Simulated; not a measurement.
# Nudged elastic band, with input and output: SiNH₄F

The run: nudged elastic band of SiNH₄F. Method and program: RKS r2SCAN-D4/6-31G*.

It belongs to a series of runs on one base structure; here: band between the two ends. Figures and captions count atoms from 1; the log counts them from 0 in places.

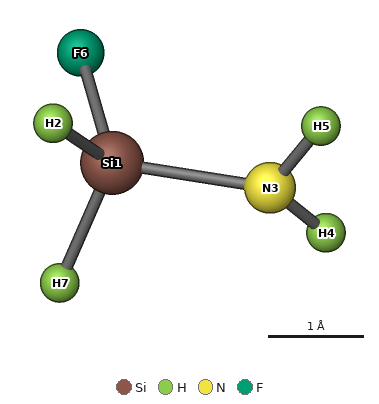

The starting structure (ball-and-stick view, seen at a tilt; atoms are numbered from 1 in the order of the input).

### Summary

```csv
quantity,value
outcome,converged
"highest image above the start",3.197 eV
"highest image above the end",1.452 eV
hardware,"1 thread of AMD EPYC (Zen 3), 192 GiB of memory available, shared host"
wall time,4.8 min
peak memory,0.12 GiB
```

Whether the highest image is a saddle point, and of what order, was not checked.

### Input file
```yaml
crystal:
  periodic: [false, false, false]
  atoms:
    - { symbol: Si, position_ang: [0.233217, 0.01248, 0.305933] }
    - { symbol: H, position_ang: [-0.13218, 0.347224, 1.703966] }
    - { symbol: "N", position_ang: [1.935666, -0.139041, 0.250798] }
    - { symbol: H, position_ang: [2.399046, -0.549659, -0.550203] }
    - { symbol: H, position_ang: [2.535202, 0.530476, 0.716888] }
    - { symbol: F, position_ang: [-0.3903, 1.174855, -0.630546] }
    - { symbol: H, position_ang: [-0.34005, -1.270335, -0.169335] }
basis:
  gaussian: { orbitals: "6-31G*" }
hamiltonian:
  xc: r2scan
  dispersion: d4
neb:
  order_check: false
  images: 9
  f_tol: 0.05
  max_iterations: 60
  final_atoms:
    - { symbol: Si, position_ang: [-0.47424772, -0.31646359, 0.13809582] }
    - { symbol: H, position_ang: [1.58524605, 0.40417879, 1.63807853] }
    - { symbol: "N", position_ang: [1.50532606, 0.00430539, 0.70380459] }
    - { symbol: H, position_ang: [2.07226934, -0.84351144, 0.66780541] }
    - { symbol: H, position_ang: [1.88729377, 0.67673043, 0.03606377] }
    - { symbol: F, position_ang: [-0.47981084, 1.22642538, -0.4726959] }
    - { symbol: H, position_ang: [0.14452433, -1.04566496, -1.08365121] }
  initial_path:
    images:
      - { positions_ang: [[0.233217, 0.01248, 0.305933], [-0.13218, 0.347224, 1.703966], [1.935666, -0.139041, 0.250798], [2.399046, -0.549659, -0.550203], [2.535202, 0.530476, 0.716888], [-0.3903, 1.174855, -0.630546], [-0.34005, -1.270335, -0.169335]] }
      - { positions_ang: [[0.1866448, 0.011274, 0.2444087], [0.05780233, 0.27346709, 1.65173563], [1.93894861, -0.11279717, 0.30444098], [2.40891027, -0.62446635, -0.37562928], [2.51935722, 0.60674954, 0.64632008], [-0.4611169, 1.20289486, -0.60624071], [-0.40994533, -1.25112197, -0.2375344]] }
      - { positions_ang: [[0.14007259, 0.01006801, 0.18288439], [0.24778467, 0.19971018, 1.59950526], [1.94223121, -0.08655334, 0.35808395], [2.41877454, -0.6992737, -0.20105556], [2.50351245, 0.68302308, 0.57575217], [-0.5319338, 1.23093471, -0.58193542], [-0.47984066, -1.23190894, -0.3057338]] }
      - { positions_ang: [[0.09350039, 0.00886201, 0.12136009], [0.437767, 0.12595328, 1.5472749], [1.94551382, -0.0603095, 0.41172693], [2.42863881, -0.77408106, -0.02648184], [2.48766767, 0.75929662, 0.50518425], [-0.60275069, 1.25897457, -0.55763012], [-0.54973599, -1.21269592, -0.3739332]] }
      - { positions_ang: [[0.04692818, 0.00765602, 0.05983579], [0.62774934, 0.05219637, 1.49504453], [1.94879643, -0.03406567, 0.46536991], [2.43850308, -0.84888841, 0.14809188], [2.47182289, 0.83557016, 0.43461633], [-0.67356759, 1.28701442, -0.53332483], [-0.61963132, -1.19348289, -0.4421326]] }
      - { positions_ang: [[0.00035598, 0.00645002, -0.00168852], [0.81773167, -0.02156054, 1.44281416], [1.95207903, -0.00782184, 0.51901289], [2.44836734, -0.92369576, 0.3226656], [2.45597812, 0.9118437, 0.36404841], [-0.74438449, 1.31505428, -0.50901954], [-0.68952666, -1.17426986, -0.510332]] }
      - { positions_ang: [[-0.09456476, -0.0581327, 0.02626835], [0.97123455, 0.06358733, 1.48186703], [1.86272844, -0.0053964, 0.55597123], [2.37314774, -0.90765889, 0.39169356], [2.34224125, 0.86482104, 0.29845149], [-0.69146976, 1.2973285, -0.50175481], [-0.52271646, -1.14854888, -0.62499584]] }
      - { positions_ang: [[-0.1894855, -0.12271542, 0.05422522], [1.12473742, 0.14873519, 1.52091991], [1.77337784, -0.00297095, 0.59292957], [2.29792814, -0.89162203, 0.46072152], [2.22850438, 0.81779839, 0.23285456], [-0.63855503, 1.27960272, -0.49449009], [-0.35590626, -1.1228279, -0.73965968]] }
      - { positions_ang: [[-0.28440624, -0.18729815, 0.08218208], [1.2782403, 0.23388306, 1.55997278], [1.68402725, -0.0005455, 0.62988791], [2.22270854, -0.87558516, 0.52974948], [2.11476751, 0.77077574, 0.16725763], [-0.5856403, 1.26187694, -0.48722536], [-0.18909606, -1.09710692, -0.85432353]] }
      - { positions_ang: [[-0.37932698, -0.25188087, 0.11013895], [1.43174317, 0.31903092, 1.59902566], [1.59467666, 0.00187994, 0.66684625], [2.14748894, -0.8595483, 0.59877745], [2.00103064, 0.72375308, 0.1016607], [-0.53272557, 1.24415116, -0.47996063], [-0.02228587, -1.07138594, -0.96898737]] }
      - { positions_ang: [[-0.47424772, -0.31646359, 0.13809582], [1.58524605, 0.40417879, 1.63807853], [1.50532606, 0.00430539, 0.70380459], [2.07226934, -0.84351144, 0.66780541], [1.88729377, 0.67673043, 0.03606377], [-0.47981084, 1.22642538, -0.4726959], [0.14452433, -1.04566496, -1.08365121]] }
```

Command:
```bash
dft run input.yaml --threads 1 --pin off --max-ram 2048MiB --backend cpu --events-out ev --progress --plain --runs-dir out
```

### The program's output
```
Engine: dft, x86_64-unknown-linux-gnu
Functional definition: r2SCAN
  parameter k0 = 0.174
  parameter k1 = 0.065
  parameter a1 = 4.9479
  exchange = r2scan_x(k0 = k0, k1 = k1, a1 = a1)
  correlation = r2scan_c
694 factors; their error is unknown
mean field evaluation 1: about -12142.1395 eV, gradient 5.9e1 eV
mean field evaluation 2: about -12129.3740 eV, gradient 9.3e1 eV
mean field evaluation 4: about -12148.4976 eV, gradient 5.4e0 eV
mean field evaluation 8: about -12148.5439 eV, gradient 3.4e-2 eV
mean field -12148.49508859 eV, -446.4489599599 hartree, gradient 7.0e-5 eV, S^2 0.000000; 0 other end points of the search recorded, 0 dependent functions left out
the calculation of the forces begins
reference -12148.49509764 eV, -446.4489602925 hartree; 17, 17 occupied and 40, 40 virtual orbitals, 694 factors
694 factors; their error is unknown
mean field evaluation 16: about -12141.9586 eV, gradient 5.2e1 eV
mean field evaluation 32: about -12146.7485 eV, gradient 4.4e-6 eV
mean field -12146.74851810 eV, -446.3847746783 hartree, gradient 4.4e-6 eV, S^2 0.000000; 0 other end points of the search recorded, 0 dependent functions left out
[... from here on the field's lines of each further geometry are left out, up to the last ...]
NEB iter   1: max|band force component| = 7.646e0 eV/Å  barrier→ = 4.5905 eV  barrier← = 2.8453 eV  Δτ_max = 0.1957 Å  (280 SCF iters)
NEB iter   2: max|band force component| = 3.571e0 eV/Å  barrier→ = 3.6830 eV  barrier← = 1.9378 eV  Δτ_max = 0.2000 Å  (283 SCF iters)
NEB iter   3: max|band force component| = 2.024e0 eV/Å  barrier→ = 3.3874 eV  barrier← = 1.6422 eV  Δτ_max = 0.1327 Å  (265 SCF iters)
NEB iter   4: max|band force component| = 8.368e-1 eV/Å  barrier→ = 3.2042 eV  barrier← = 1.4590 eV  Δτ_max = 0.1278 Å  (246 SCF iters)
NEB iter   5: max|band force component| = 1.005e0 eV/Å  barrier→ = 3.1383 eV  barrier← = 1.3931 eV  Δτ_max = 0.0648 Å  (247 SCF iters)
NEB iter   6: max|band force component| = 6.934e-1 eV/Å  barrier→ = 3.2195 eV  barrier← = 1.4743 eV  Δτ_max = 0.1291 Å  (247 SCF iters)
NEB iter   7: max|band force component| = 1.359e0 eV/Å  barrier→ = 3.2719 eV  barrier← = 1.5267 eV  Δτ_max = 0.0646 Å  (246 SCF iters)
NEB iter   8: max|band force component| = 8.013e-1 eV/Å  barrier→ = 3.2269 eV  barrier← = 1.4817 eV  Δτ_max = 0.0645 Å  (249 SCF iters)
NEB iter   9: max|band force component| = 8.402e-1 eV/Å  barrier→ = 3.1649 eV  barrier← = 1.4197 eV  CI = image 5  Δτ_max = 0.0642 Å  (247 SCF iters)
NEB iter  10: max|band force component| = 3.920e-1 eV/Å  barrier→ = 3.2132 eV  barrier← = 1.4680 eV  CI = image 5  Δτ_max = 0.0895 Å  (250 SCF iters)
NEB iter  11: max|band force component| = 3.856e-1 eV/Å  barrier→ = 3.2110 eV  barrier← = 1.4658 eV  CI = image 5  Δτ_max = 0.0473 Å  (246 SCF iters)
NEB iter  12: max|band force component| = 1.621e-1 eV/Å  barrier→ = 3.2011 eV  barrier← = 1.4559 eV  CI = image 5  Δτ_max = 0.0651 Å  (252 SCF iters)
NEB iter  13: max|band force component| = 9.665e-2 eV/Å  barrier→ = 3.1976 eV  barrier← = 1.4524 eV  CI = image 5  Δτ_max = 0.0176 Å  (246 SCF iters)
NEB iter  14: max|band force component| = 6.782e-2 eV/Å  barrier→ = 3.1973 eV  barrier← = 1.4521 eV  CI = image 5  Δτ_max = 0.0299 Å  (241 SCF iters)
the calculation of the forces begins
reference -12146.72956433 eV, -446.3840781401 hartree; 17, 17 occupied and 40, 40 virtual orbitals, 694 factors
694 factors; their error is unknown
mean field evaluation 1216: about -12144.1888 eV, gradient 1.9e1 eV
mean field -12145.29748409 eV, -446.3314501620 hartree, gradient 8.1e-6 eV, S^2 0.000000; 1 other end points of the search recorded, 0 dependent functions left out
the calculation of the forces begins
reference -12145.29749264 eV, -446.3314504761 hartree; 17, 17 occupied and 40, 40 virtual orbitals, 694 factors
NEB iter  15: max|band force component| = 1.653e-2 eV/Å  barrier→ = 3.1973 eV  barrier← = 1.4521 eV  CI = image 5  Δτ_max = 0.0000 Å  (466 SCF iters)
```

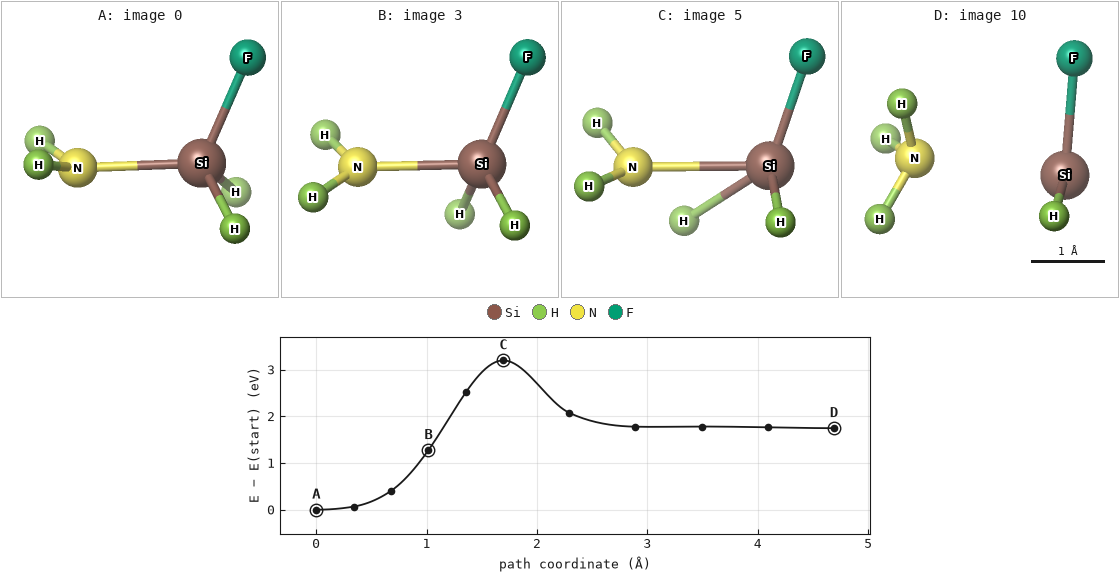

Images of the last band (counted from 0; ball-and-stick, seen at a tilt) above the energy along the path; the line is a cubic interpolation that uses the forces. The highest image is number 5, 3.197 eV above the start and 1.452 eV above the end (the climbing image); the end lies 1.745 eV above the start. The path is 4.69 Å long. The band converged in 15 iterations.

```
Total energy: -12145.31938206 eV, -446.3322548975 hartree
Atom 0 at    -0.146954     0.154075     0.294899 Å, force    -0.005675     0.004596     0.000007 eV/Å
Atom 1 at     0.940415    -0.097477     1.521934 Å, force     0.001849     0.002348    -0.001727 eV/Å
Atom 2 at     1.725017    -0.043374     0.414421 Å, force     0.000548    -0.009690     0.000930 eV/Å
Atom 3 at     2.299826    -0.752932    -0.050651 Å, force     0.006800     0.000630    -0.000426 eV/Å
Atom 4 at     2.280330     0.775187     0.654592 Å, force    -0.003208     0.003077     0.000100 eV/Å
Atom 5 at    -0.484328     1.256183    -0.855810 Å, force     0.000858    -0.001277     0.001913 eV/Å
Atom 6 at    -0.373704    -1.185662    -0.351884 Å, force    -0.001172     0.000317    -0.000798 eV/Å
Dipole moment:     0.675196    -0.180283     0.096772 e Å
this run last wrote the band of iteration 15 to [file]
```

### The last band as extended XYZ (Å, eV, eV/Å)
```
7
Properties=species:S:1:pos:R:3:forces:R:3 image=0 energy=-12148.51664
Si    0.2332    0.0125    0.3059   -0.0026   0.0004  -0.0009
H    -0.1322    0.3472    1.7040   -0.0006  -0.0010   0.0011
N     1.9357   -0.1390    0.2508    0.0006  -0.0006   0.0006
H     2.3990   -0.5497   -0.5502    0.0008  -0.0017  -0.0002
H     2.5352    0.5305    0.7169    0.0000   0.0014  -0.0011
F    -0.3903    1.1749   -0.6305    0.0004   0.0023   0.0000
H    -0.3401   -1.2703   -0.1693    0.0014  -0.0008   0.0006
7
Properties=species:S:1:pos:R:3:forces:R:3 image=1 energy=-12148.45084
Si    0.2228    0.0222    0.2729    0.0369  -0.0149   0.0441
H    -0.0211    0.2874    1.7100   -0.3393   0.1272  -0.0056
N     1.9179   -0.0570    0.1642    0.0422  -0.0342   0.0177
H     2.4567   -0.7149   -0.3762    0.0171   0.0678  -0.1891
H     2.4847    0.6025    0.6788    0.1417  -0.0822  -0.0106
F    -0.4580    1.2095   -0.5879    0.0276  -0.0181   0.0812
H    -0.3624   -1.2437   -0.2343    0.0738  -0.0456   0.0624
7
Properties=species:S:1:pos:R:3:forces:R:3 image=2 energy=-12148.11349
Si    0.1932    0.0361    0.2407    0.3780  -0.1902   0.0122
H     0.2209    0.2046    1.7128   -1.2675   0.5330   0.1191
N     1.8827   -0.0326    0.1479    0.2751   0.0605  -0.4073
H     2.4471   -0.7670   -0.2347    0.2889   0.0180  -0.3882
H     2.3857    0.6616    0.6831    0.2974  -0.2507   0.0271
F    -0.4729    1.2162   -0.6496    0.0122  -0.0731   0.4914
H    -0.4160   -1.2128   -0.2727    0.0159  -0.0975   0.1457
7
Properties=species:S:1:pos:R:3:forces:R:3 image=3 energy=-12147.24143
Si    0.1209    0.0755    0.2377    1.1976  -0.4765  -0.2069
H     0.4685    0.1032    1.6886   -2.3314   0.9769   0.6589
N     1.8256   -0.0448    0.2283    0.5390   0.0551  -0.9366
H     2.3905   -0.7730   -0.1557    0.5340  -0.0073  -0.6785
H     2.3288    0.7088    0.6778    0.2990  -0.3410   0.0968
F    -0.4729    1.2292   -0.7484   -0.0517  -0.1361   0.8367
H    -0.4208   -1.1928   -0.3009   -0.1864  -0.0712   0.2295
7
Properties=species:S:1:pos:R:3:forces:R:3 image=4 energy=-12146.00243
Si    0.0009    0.1204    0.2634    1.4968  -0.4313  -0.2277
H     0.7083   -0.0043    1.6234   -2.2593   0.8134   1.0164
N     1.7706   -0.0486    0.3177    0.4727  -0.0187  -1.0528
H     2.3386   -0.7654   -0.0997    0.4503   0.0215  -0.6812
H     2.2999    0.7436    0.6659    0.1667  -0.2504   0.0981
F    -0.4765    1.2460   -0.8173   -0.1054  -0.0937   0.6221
H    -0.4012   -1.1856   -0.3260   -0.2219  -0.0407   0.2252
7
Properties=species:S:1:pos:R:3:forces:R:3 image=5 energy=-12145.31937
Si   -0.1470    0.1541    0.2949   -0.0057   0.0046   0.0000
H     0.9404   -0.0975    1.5219    0.0018   0.0023  -0.0017
N     1.7250   -0.0434    0.4144    0.0005  -0.0097   0.0009
H     2.2998   -0.7529   -0.0507    0.0068   0.0006  -0.0004
H     2.2803    0.7752    0.6546   -0.0032   0.0031   0.0001
F    -0.4843    1.2562   -0.8558    0.0009  -0.0013   0.0019
H    -0.3737   -1.1857   -0.3519   -0.0012   0.0003  -0.0008
7
Properties=species:S:1:pos:R:3:forces:R:3 image=6 energy=-12146.44294
Si   -0.4035    0.1872    0.2874   -0.5504   0.1278   0.0006
H     1.3690   -0.2796    1.4929    0.9262  -0.3681  -0.0540
N     1.6476    0.0032    0.5441   -0.1757   0.0558   0.2751
H     2.2147   -0.6950    0.0501   -0.2372   0.0241   0.2179
H     2.1953    0.8574    0.6469   -0.1231   0.1079  -0.0571
F    -0.4580    1.2208   -0.9808    0.1266  -0.0125  -0.2891
H    -0.3244   -1.1879   -0.4130    0.0336   0.0650  -0.0935
7
Properties=species:S:1:pos:R:3:forces:R:3 image=7 energy=-12146.73927
Si   -0.5002    0.1465    0.2399   -0.0218   0.0017   0.0002
H     1.6825   -0.3864    1.5756    0.0697  -0.0258   0.0113
N     1.5495    0.0293    0.6541   -0.0265   0.0035   0.0175
H     2.0832   -0.5116   -0.0274   -0.0300   0.0260  -0.0212
H     1.9383    0.9725    0.6793   -0.0362   0.0087   0.0013
F    -0.1847    1.1005   -1.0738    0.0604  -0.0118  -0.0165
H    -0.3280   -1.2448   -0.4202   -0.0155  -0.0022   0.0074
7
Properties=species:S:1:pos:R:3:forces:R:3 image=8 energy=-12146.73580
Si   -0.5184   -0.0370    0.2086   -0.0011  -0.0037  -0.0028
H     1.7189   -0.1093    1.6925    0.0010   0.0030  -0.0006
N     1.5254    0.0160    0.6998   -0.0017  -0.0022  -0.0017
H     2.0937   -0.6433    0.1691   -0.0003  -0.0012   0.0023
H     1.8063    0.9606    0.4327    0.0014   0.0013  -0.0009
F    -0.2019    1.1724   -0.8853    0.0010   0.0002   0.0033
H    -0.1835   -1.2533   -0.6899   -0.0003   0.0026   0.0004
7
Properties=species:S:1:pos:R:3:forces:R:3 image=9 energy=-12146.75247
Si   -0.5051   -0.1909    0.1756    0.0003  -0.0080   0.0006
H     1.6646    0.1605    1.7102   -0.0019   0.0182  -0.0001
N     1.5125    0.0105    0.7140    0.0003  -0.0030  -0.0005
H     2.0959   -0.7674    0.4082   -0.0020  -0.0122   0.0158
H     1.8044    0.8507    0.2109    0.0029  -0.0099  -0.0176
F    -0.3333    1.2204   -0.6858   -0.0080   0.0072   0.0159
H     0.0016   -1.1779   -0.9056    0.0084   0.0077  -0.0140
7
Properties=species:S:1:pos:R:3:forces:R:3 image=10 energy=-12146.77144
Si   -0.4742   -0.3165    0.1381    0.0178  -0.0027  -0.0129
H     1.5852    0.4042    1.6381    0.0071   0.0110  -0.0013
N     1.5053    0.0043    0.7038    0.0082  -0.0224  -0.0090
H     2.0723   -0.8435    0.6678   -0.0151  -0.0008   0.0118
H     1.8873    0.6767    0.0361   -0.0130   0.0122   0.0013
F    -0.4798    1.2264   -0.4727   -0.0001   0.0005   0.0066
H     0.1445   -1.0457   -1.0837   -0.0050   0.0023   0.0034
```
